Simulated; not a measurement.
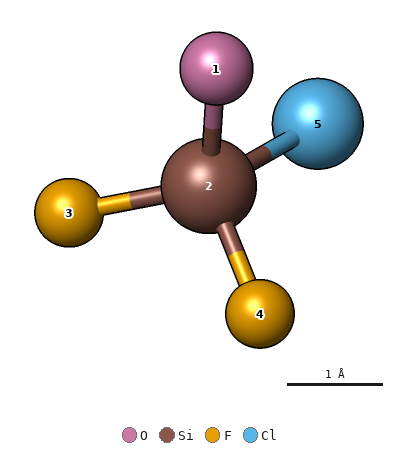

Figure 1. The input geometry (ball-and-stick view, seen at a tilt; atoms are numbered from 1 in the order of the input). Bond lengths as drawn: Cl–Si 2.01 Å, F–Si 1.57 Å and O–Si 1.64 Å.

SiClOF$_{2}$: geometry relaxation

The run: geometry relaxation of SiClOF$_{2}$, multiplicity 2, SMILES [O][Si](F)(F)Cl. Method and program: B3LYP/def2-SVP, UKS.

The geometry comes from this level: PBE0-D4/def2-TZVP. Figures and captions count atoms from 1; the log counts them from 0 in places.

The program's output:
```
The last accepted step is kept in runs//last_step.txt (removed where the run ends without a failure and the disk answers)
Functional definition: B3LYP
  name "B3LYP"
  parameter a0 = 0.2
  parameter ax = 0.72
  parameter ac = 0.81
  exchange = (1 - a0 - ax)*slater_x + ax*b88_x + a0*exact_x
  correlation = (1 - ac)*vwn_rpa_c + ac*lyp_c
753 factors; integrals over basis functions are off by at most 4.8e-4 eV
mean field evaluation 1: about -27858.1967 eV, gradient 5.4e1 eV
mean field evaluation 2: about -27710.8544 eV, gradient 1.6e2 eV
mean field evaluation 4: about -27870.6430 eV, gradient 2.3e1 eV
mean field evaluation 8: about -27872.6346 eV, gradient 1.7e-1 eV
mean field evaluation 16: about -27872.6373 eV, gradient 5.2e-4 eV
mean field evaluation 32: about -27872.4832 eV, gradient 3.4e0 eV
mean field -27872.63726517 eV, -1024.3005267430 hartree, gradient 4.2e-6 eV, S^2 0.752769; 2 other end points of the search recorded, 0 dependent functions left out
the calculation of the forces begins
reference -27872.63744415 eV, -1024.3005333204 hartree; 29, 28 occupied and 49, 50 virtual orbitals, 753 factors
relax step   1: F+E_penalty+E_count = -27872.63726517 eV  Δ(F+E_penalty+E_count) = +0.000e0 eV  max|allowed force component| = 1.265e0 eV/Å  Δτ_max = 0.0000 Å  (78 SCF iters, accepted)
these checks for a lower state are left out or cut short: starts, cluster_reference, orbital_swaps, neighbouring_geometries, increment
753 factors; integrals over basis functions are off by at most 4.9e-4 eV
mean field -27872.67723721 eV, -1024.3019956882 hartree, gradient 6.0e-7 eV, S^2 0.752853; 0 other end points of the search recorded, 0 dependent functions left out
the calculation of the forces begins
reference -27872.67741680 eV, -1024.3020022881 hartree; 29, 28 occupied and 49, 50 virtual orbitals, 753 factors
relax step   2: F+E_penalty+E_count = -27872.67723721 eV  Δ(F+E_penalty+E_count) = -3.997e-2 eV  max|allowed force component| = 6.551e-1 eV/Å  Δτ_max = 0.0245 Å  (90 SCF iters, accepted)
these checks for a lower state are left out or cut short: starts, cluster_reference, orbital_swaps, neighbouring_geometries, increment
753 factors; integrals over basis functions are off by at most 4.9e-4 eV
mean field -27872.69025065 eV, -1024.3024739234 hartree, gradient 3.1e-6 eV, S^2 0.752881; 0 other end points of the search recorded, 0 dependent functions left out
the calculation of the forces begins
reference -27872.69043016 eV, -1024.3024805202 hartree; 29, 28 occupied and 49, 50 virtual orbitals, 753 factors
relax step   3: F+E_penalty+E_count = -27872.69025065 eV  Δ(F+E_penalty+E_count) = -1.301e-2 eV  max|allowed force component| = 8.150e-2 eV/Å  Δτ_max = 0.0153 Å  (55 SCF iters, accepted)
these checks for a lower state are left out or cut short: starts, cluster_reference, orbital_swaps, neighbouring_geometries, increment
753 factors; integrals over basis functions are off by at most 5.0e-4 eV
mean field evaluation 64: about -27872.6903 eV, gradient 3.7e-2 eV
mean field -27872.69035390 eV, -1024.3024777176 hartree, gradient 2.5e-6 eV, S^2 0.752847; 0 other end points of the search recorded, 0 dependent functions left out
the calculation of the forces begins
reference -27872.69053334 eV, -1024.3024843122 hartree; 29, 28 occupied and 49, 50 virtual orbitals, 753 factors
relax step   4: F+E_penalty+E_count = -27872.69035390 eV  Δ(F+E_penalty+E_count) = -1.032e-4 eV  max|allowed force component| = 4.847e-2 eV/Å  Δτ_max = 0.0060 Å  (53 SCF iters, accepted)
these checks for a lower state are left out or cut short: starts, cluster_reference, orbital_swaps, neighbouring_geometries, increment
753 factors; integrals over basis functions are off by at most 5.0e-4 eV
mean field -27872.69050067 eV, -1024.3024831113 hartree, gradient 1.1e-5 eV, S^2 0.752861; 0 other end points of the search recorded, 0 dependent functions left out
the calculation of the forces begins
reference -27872.69068012 eV, -1024.3024897059 hartree; 29, 28 occupied and 49, 50 virtual orbitals, 753 factors
relax step   5: F+E_penalty+E_count = -27872.69050067 eV  Δ(F+E_penalty+E_count) = -1.468e-4 eV  max|allowed force component| = 9.053e-3 eV/Å  Δτ_max = 0.0028 Å  (47 SCF iters, accepted)
753 factors; integrals over basis functions are off by at most 5.0e-4 eV
mean field evaluation 96: about -27872.6905 eV, gradient 6.8e-4 eV
```

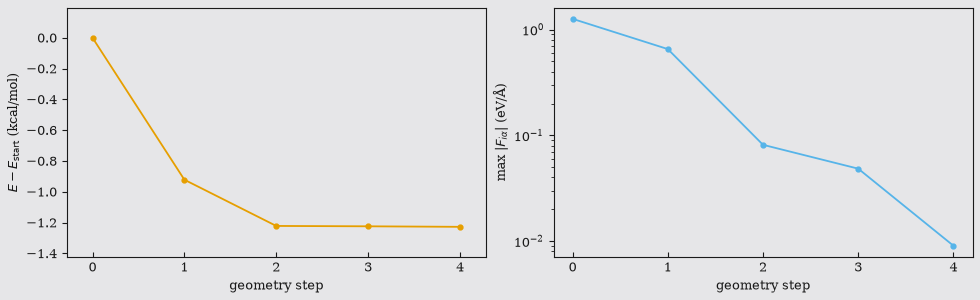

Figure 2. Progress of the relaxation, step by step (the first geometry is step 0 here and step 1 in the log).

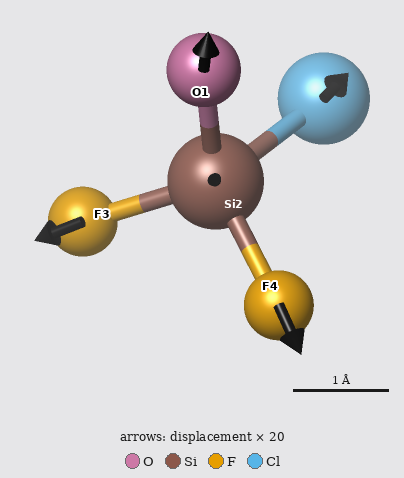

Figure 3. The starting structure with the displacements as black arrows, magnified 20 times (ball-and-stick view, seen at a tilt). The two geometries are laid on each other by the best rigid fit. The largest moves after the best rigid fit, 0.030 Å, are those of F3 and F4. Largest moves by element: F 0.030 Å, O 0.023 Å, Cl 0.023 Å, Si 0.006 Å. Among the contacts that change: Si2–F3 1.569 → 1.600 Å, Si2–Cl5 2.005 → 2.031 Å, O1–Si2 1.641 → 1.658 Å. Over 4 geometry steps the energy falls by 1.23 kcal/mol. Largest force component: 1.3 eV/Å at the start, 0.0091 eV/Å at the end. (Atoms are counted from 1 in the order of the input.)

```
mean field -27872.69050067 eV, -1024.3024831113 hartree, gradient 1.1e-5 eV, S^2 0.752861; 3 other end points of the search recorded, 0 dependent functions left out
the calculation of the forces begins
reference -27872.69068012 eV, -1024.3024897059 hartree; 29, 28 occupied and 49, 50 virtual orbitals, 753 factors
Total energy: -27872.69068012 eV, -1024.3024897059 hartree
Atom 0 at    -0.180927     0.056306     1.643160 Å, force    -0.000358    -0.000188     0.006329 eV/Å
Atom 1 at     0.071629    -0.093612     0.010905 Å, force     0.000953    -0.000295    -0.009053 eV/Å
Atom 2 at    -0.381798    -1.519564    -0.555035 Å, force    -0.001179     0.000395     0.001205 eV/Å
Atom 3 at     1.610057     0.076594    -0.393440 Å, force    -0.000265     0.001153     0.001278 eV/Å
Atom 4 at    -1.069061     1.406576    -0.746990 Å, force     0.000849    -0.001065     0.000241 eV/Å
Dipole moment:    -0.058193     0.083309    -0.105560 e Å
```

Trajectory as extended XYZ (Å, eV, eV/Å), 5 frames, from step=1 to step=5:
```
5
Properties=species:S:1:pos:R:3:forces:R:3 step=1 energy=-27872.63727
O    -0.1731    0.0487    1.6224   -0.1236   0.0903   0.6310
Si    0.0710   -0.0922    0.0056   -0.4017   0.4473   0.4302
F    -0.3746   -1.4933   -0.5427   -0.3856  -1.1600  -0.4832
F     1.5817    0.0744   -0.3839    1.2651   0.1574  -0.3520
Cl   -1.0551    1.3887   -0.7428   -0.3542   0.4650  -0.2259
5
Properties=species:S:1:pos:R:3:forces:R:3 step=2 energy=-27872.67724
O    -0.1755    0.0507    1.6322   -0.0690   0.0556   0.3011
Si    0.0744   -0.0967    0.0083   -0.4203   0.5044   0.1408
F    -0.3767   -1.5086   -0.5467   -0.2029  -0.5980  -0.2673
F     1.5975    0.0734   -0.3865    0.6551   0.0866  -0.1992
Cl   -1.0697    1.4075   -0.7487    0.0371  -0.0487   0.0246
5
Properties=species:S:1:pos:R:3:forces:R:3 step=3 energy=-27872.69025
O    -0.1817    0.0575    1.6409   -0.0004  -0.0036   0.0406
Si    0.0738   -0.0963    0.0108   -0.0652   0.0815  -0.0079
F    -0.3841   -1.5193   -0.5547    0.0066  -0.0485  -0.0201
F     1.6103    0.0789   -0.3929    0.0482  -0.0154  -0.0169
Cl   -1.0684    1.4056   -0.7455    0.0109  -0.0140   0.0042
5
Properties=species:S:1:pos:R:3:forces:R:3 step=4 energy=-27872.69035
O    -0.1806    0.0560    1.6422   -0.0084   0.0081   0.0233
Si    0.0701   -0.0917    0.0098    0.0401  -0.0485  -0.0128
F    -0.3792   -1.5202   -0.5541   -0.0165   0.0197  -0.0014
F     1.6101    0.0739   -0.3927   -0.0155   0.0205  -0.0014
Cl   -1.0705    1.4084   -0.7464    0.0004   0.0003  -0.0078
5
Properties=species:S:1:pos:R:3:forces:R:3 step=5 energy=-27872.69050
O    -0.1809    0.0563    1.6432   -0.0004  -0.0002   0.0063
Si    0.0716   -0.0936    0.0109    0.0010  -0.0003  -0.0091
F    -0.3818   -1.5196   -0.5550   -0.0012   0.0004   0.0012
F     1.6101    0.0766   -0.3934   -0.0003   0.0012   0.0013
Cl   -1.0691    1.4066   -0.7470    0.0008  -0.0011   0.0002
```

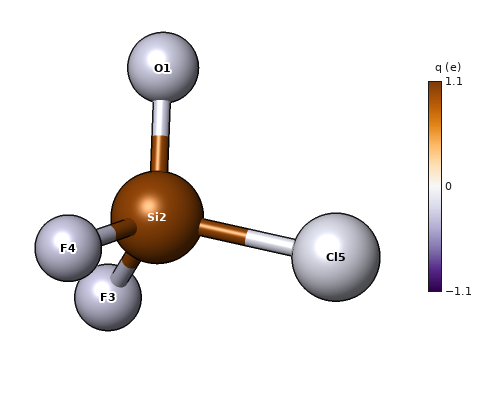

Figure 4. Mulliken charges, as the colour of each atom (ball-and-stick view, seen at a tilt; atoms are numbered from 1 in the order of the input). By element: O −0.25, Si +1.03, F −0.30 and Cl −0.17 e.

The run was set up as follows.

Input file:
```yaml
crystal:
  periodic: [false, false, false]
  atoms:
    - {symbol: O, position_ang: [-0.173100, 0.048700, 1.622400]}
    - {symbol: Si, position_ang: [0.071000, -0.092200, 0.005600]}
    - {symbol: F, position_ang: [-0.374600, -1.493300, -0.542700]}
    - {symbol: F, position_ang: [1.581700, 0.074400, -0.383900]}
    - {symbol: Cl, position_ang: [-1.055100, 1.388700, -0.742800]}
basis:
  gaussian:
    orbitals: def2-SVP
relax: {}
magnetization:
  spin_polarized: true
  initial_magnetization: 1
hamiltonian:
  xc: {name: B3LYP}
```

Command:
```bash
dft run in.yaml --threads 1 --pin off --max-ram 3480MiB --events-out events.jsonl --progress --plain --runs-dir runs
```

Results in brief:

| quantity | value |
| --- | --- |
| outcome | converged |
| total energy | −1024.302490 hartree |
| basis functions | 78 |
| largest force | 0.009 eV/Å |
| ⟨S²⟩ | 0.753 |
| SCF solution under orbital rotations | stable |
| dipole moment | 0.70 D |
| hardware | 1 thread of Arm Neoverse V1, 24 GiB of memory available, shared host |
| wall time | 48 s |
| peak memory | 0.24 GiB |
